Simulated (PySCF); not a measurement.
**C$_{4}$H$_{12}$NSi (SMILES CC(C)([NH])C[SiH3]) (doublet): density, localisation and related maps**

```xyz
18

C    -0.9266   -0.6456   -1.1999
C    -0.7114    0.3702   -0.0716
C    -1.0967   -0.2330    1.2823
N    -1.3891    1.5871   -0.2358
C     0.7790    0.8406   -0.0435
Si    2.1172   -0.4818    0.2842
H    -1.9881   -0.8733   -1.2839
H    -0.5830   -0.2426   -2.1517
H    -0.3896   -1.5683   -0.9970
H    -2.1617   -0.4522    1.2863
H    -0.5461   -1.1510    1.4665
H    -0.8953    0.4804    2.0759
H    -1.5276    1.8133   -1.2181
H     0.8601    1.6200    0.7168
H     0.9963    1.3234   -1.0000
H     2.1081   -1.5107   -0.7576
H     3.3952    0.2327    0.2378
H     1.9506   -1.1028    1.5975
```

Geometry: GFN2-xTB.

Theory: PySCF 2.14.0, density-fitted response routines, UKS B3LYP, pcH-1 on C H N Si, non-relativistic, mean-field spin-orbit, GIAO.

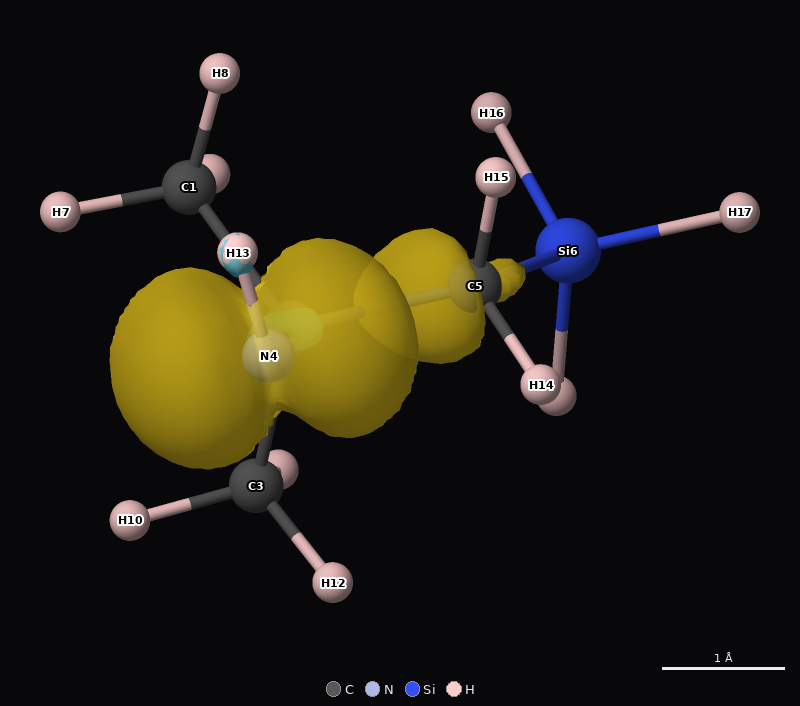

Figure 1. Isosurfaces of the spin density at +0.04 (yellow) and −0.04 e/Å³ (cyan), seen at a tilt.

> Where is the unpaired spin?

The unpaired spin (1 electron) lies mostly on N4 (about 0.8) and C5 (about 0.1), in electrons by Hirshfeld's partition.

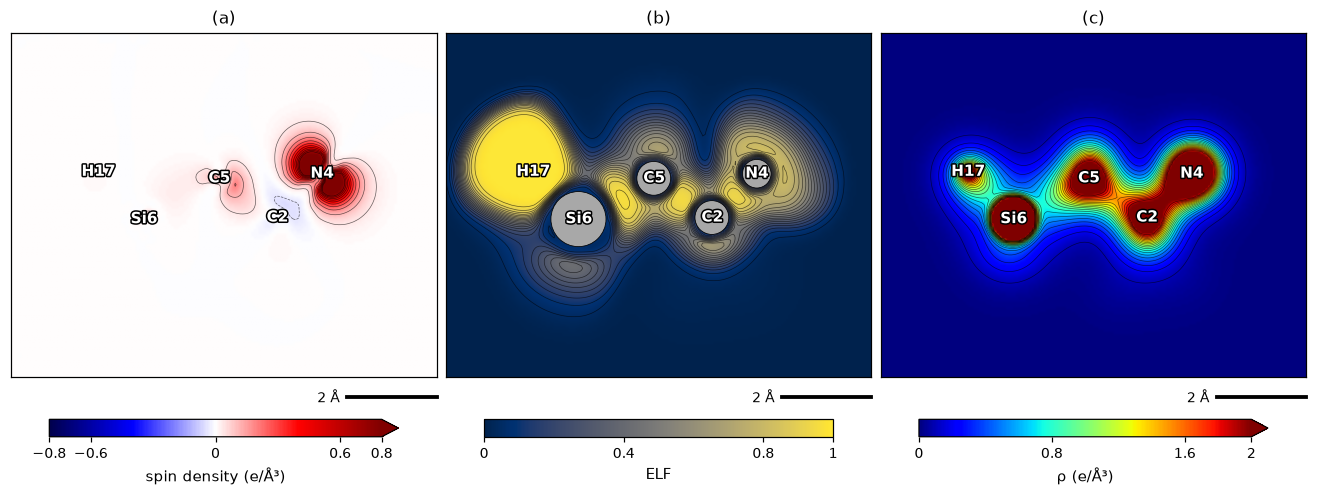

Figure 2. (a) spin density; (b) electron localisation function; (c) electron density on the plane of atoms C5, Si6 and H17. Grey discs cover the atomic cores in the ELF map.

> Read the bonding off the picture.

- Atoms in the plane: C, N, Si and H.
- C–N (1.40 Å): ρ at the midpoint is about 2.2 e/Å³; the ELF peaks at about 0.95 between the atoms; a covalent bond.
- C–Si (1.91 Å): ρ is about 0.9 e/Å³ halfway; the ELF peaks at about 0.95 between the atoms: localised, covalent bonding.
- Si–H (1.46 Å): ρ at the midpoint is about 0.8 e/Å³; the ELF climbs to about 1 towards the hydrogen, as it does in any bond to H.

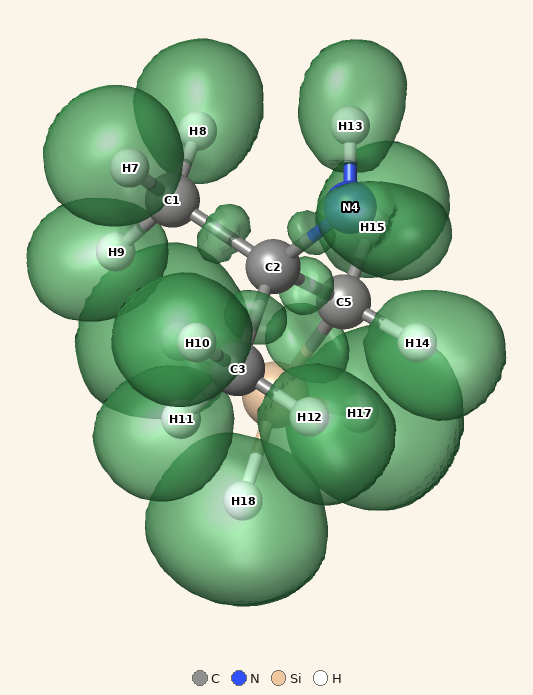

Figure 3. Isosurface of the ELF at 0.85 (green), seen at an oblique angle. Core shells and regions of very low density are left out.

> What do the ELF domains correspond to?

At this value the surface marks out three regions between bonded C–C atoms (shared pairs), one region between bonded C–N atoms (shared pairs), one region between bonded C–Si atoms (shared pairs), twelve regions around hydrogen nuclei and one lobe on N, pointing away from the bonds (non-bonding electrons).


 C–C (1.53 Å): the ELF peaks at about 0.95 between the atoms: a covalent bond.

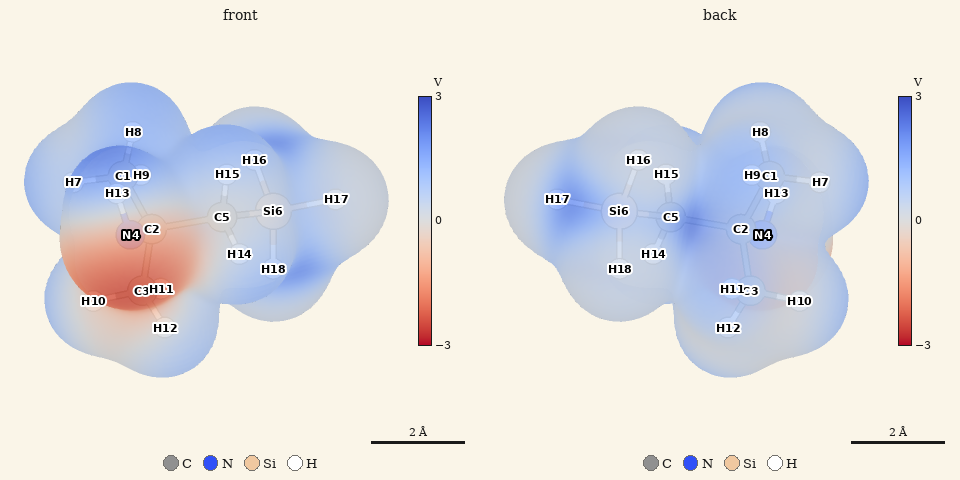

Figure 4. The molecular electrostatic potential painted on the density surface at 0.004 e/bohr³, seen from the front and from behind; red is negative and blue positive.

> Which sites attract a positive test charge, and which a negative one?

A positive charge is drawn to the negative regions and a negative charge to the positive ones. The most negative region (about −2.2 V, or −51 kcal/mol for a unit charge) lies over N4, the most positive (about +1.9 V, or +44 kcal/mol for a unit charge) over Si6 and H13. N4 is a likely acceptor of a hydrogen bond.

Cost: the PySCF run behind this (18 atoms in its input) took 65 s of wall time on one thread of Arm Neoverse V2, with a peak memory of 0.97 GiB. The host was shared with other jobs, which can slow a run.
